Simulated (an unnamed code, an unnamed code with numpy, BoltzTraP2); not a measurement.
## KLuTe2 (invented, CuAu-ordered zincblende type): Seebeck coefficient, 600 K against p-type doping, fitted and tested on a withheld row

System: KLuTe2 (invented, CuAu-ordered zincblende type), 1 K, 1 Lu and 2 Te in the cell, space group P-4m2. Cell as run: a = 4.773, b = 4.773, c = 8.315 Å, angles 90.0, 90.0, 90.0°, 4 atoms. From the study “Band extrema and thermoelectric coefficients of KLuTe2 (invented, CuAu-ordered zincblende type)”.

Method: DFT PBE, scalar-relativistic, plane waves, PAW (unnamed code). Settings shared by all rows: cutoff 420 eV. At 300 K and 1e18 cm⁻³ the electrons give a Lorenz number of 2.61e-8 V²/K², against 1.86e-8 for one parabolic band: non-parabolic or further bands raise it, and so does an edge that the interpolation resolves poorly, so the value is rough. The order of the valleys is fragile: by their volume potentials in PBE the M valley drops below the Γ valley at a volume change of about -2.2 %. Semilocal functionals usually give gaps that are too small, and light masses that are too light along with them. Spin–orbit coupling is left out, which can shift and split bands of the heavier elements.

Boltzmann transport in rigid bands with a constant relaxation time, without phonon drag. Mean of the diagonal.

Results; the value marked ? is withheld:

| p-type doping (cm⁻³) | Seebeck coefficient, 600 K (μV/K) |
| --- | --- |
| 1.000e17 | 1032.0 |
| 1.000e18 | 833.6 |
| 3.000e18 | 738.9 |
| 1.000e19 | 635.1 |
| 3.000e19 | 540.4 |
| 1.000e20 | 436.6 |
| 3.000e20 | ? |
| 1.000e21 | 237.0 |

**Question.** What Seebeck coefficient, 600 K should the row at p-type doping = 3.000e20 cm⁻³ hold? Fit a suitable law to the other rows.

**Law.** For a non-degenerate semiconductor the Seebeck coefficient moves by (k/e) ln 10 = 198 μV/K for each decade of carriers, a straight line in log10 n. Only rows with |S| over 200 μV/K (a picked bound, near the onset of degeneracy) and past any maximum of |S| are used. In symbols, S = c0 + c1 log10 n, with Seebeck coefficient, 600 K in μV/K.

**Fit.** Least squares on 7 rows: the means are 18.9934 for log10 n and 636.229 for the value; the sums about the means are Sxx = 10.5008 and Sxy = -2086.41. So c1 = Sxy/Sxx = -198.691 and c0 = 636.229 − c1 × 18.9934 = 4410.06.

| p-type doping (cm⁻³) | log10 n | computed | fit | computed − fit |
| --- | --- | --- | --- | --- |
| 1.000e17 | 17 | 1032.0 | 1032.31 | -0.31 |
| 1.000e18 | 18 | 833.6 | 833.62 | -0.02 |
| 3.000e18 | 18.477 | 738.9 | 738.85 | 0.05 |
| 1.000e19 | 19 | 635.1 | 634.93 | 0.17 |
| 3.000e19 | 19.477 | 540.4 | 540.16 | 0.24 |
| 1.000e20 | 20 | 436.6 | 436.24 | 0.36 |
| 1.000e21 | 21 | 237.0 | 237.55 | -0.55 |

The slope is -199 μV/K a decade, 100 % of the non-degenerate 198.

**Prediction.** At p-type doping = 3.000e20 cm⁻³, log10 n = 20.477, so the law predicts 341.46 μV/K. The computed value is 341.7 μV/K, 0.24 above the prediction (0.1 % of it). The row lies between fitted rows, so this is an interpolation. The miss is smaller than the rms residual of the fit, 0.30.

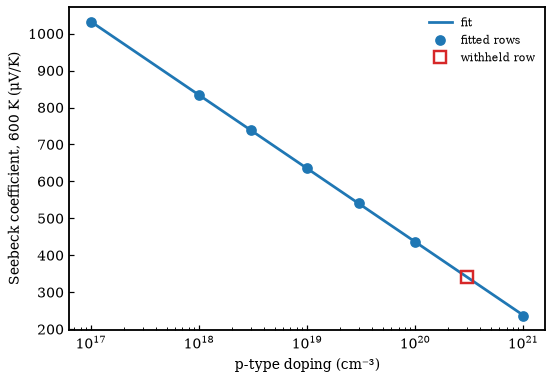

The rows, the fitted law and the withheld row.

Wall times in the study that this comes from, which may hold more runs than are used here (unnamed code, PBE, KLuTe2, 4 atoms, cutoff 420 eV), all on 2 threads of Intel Xeon 6975P-C (Granite Rapids), shared host:

| run | k-mesh | dense mesh | runs | wall time |
| --- | --- | --- | --- | --- |
| SCF | 4×4×4 | – | 1 | 3.2 s |
| cell relaxation | 4×4×4 | – | 1 | 37 s |
| cell relaxation | 6×6×4 | – | 2 | 22 to 32 s each |
| SCF | 6×6×4 | – | 1 | 5.3 s |
| SCF, dense-mesh levels and bands, from a saved state | 6×6×4 | 12×12×8 | 1 | 27 s |
| SCF and states at listed k-points, from a saved state | 6×6×4 | – | 1 | 25 s |

[Hosts, paths, dates, database ids (printed as entryN), source tags and the programs' standing remarks are cut or masked in the printed files.]
